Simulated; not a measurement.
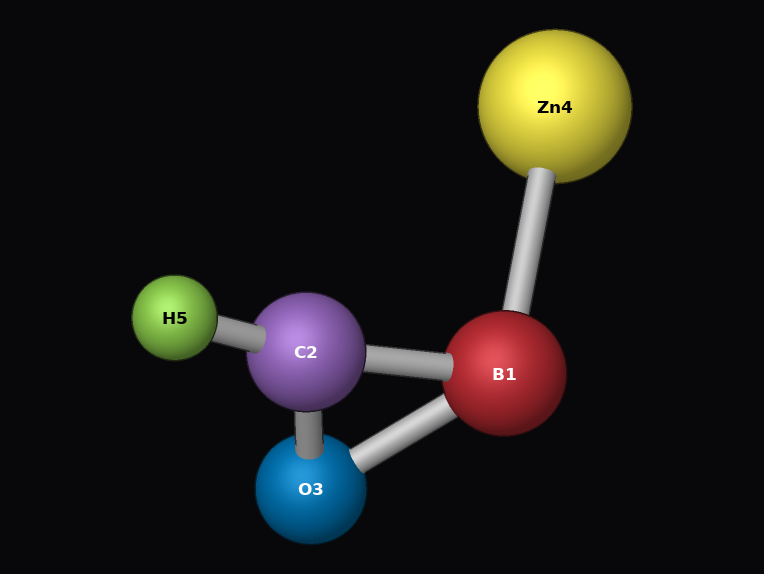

The questions are on Mulliken charges. Computed geometry: PBE-D4/def2-SVP optimisation. No frequency run is at hand to confirm it as a minimum. Method: RKS PBE-D4/def2-SVP.

Question: Which atom carries the highest charge (most positive or least negative)?

Answer: Zn4 (0.15 e).

Question: And the lowest?

Answer: B1 (−0.19 e).

Give the Mulliken charges atom by atom.

| atom | value (e) |
| --- | --- |
| B1 | −0.19 |
| C2 | 0.12 |
| O3 | −0.14 |
| Zn4 | 0.15 |
| H5 | 0.06 |

Mulliken values depend strongly on the basis set and can even reverse the polarity of a bond.

The run behind this (5 atoms in its input) took 29 s of wall time on 2 threads of Arm Neoverse V1. The host was shared with other jobs. The program was a development build.
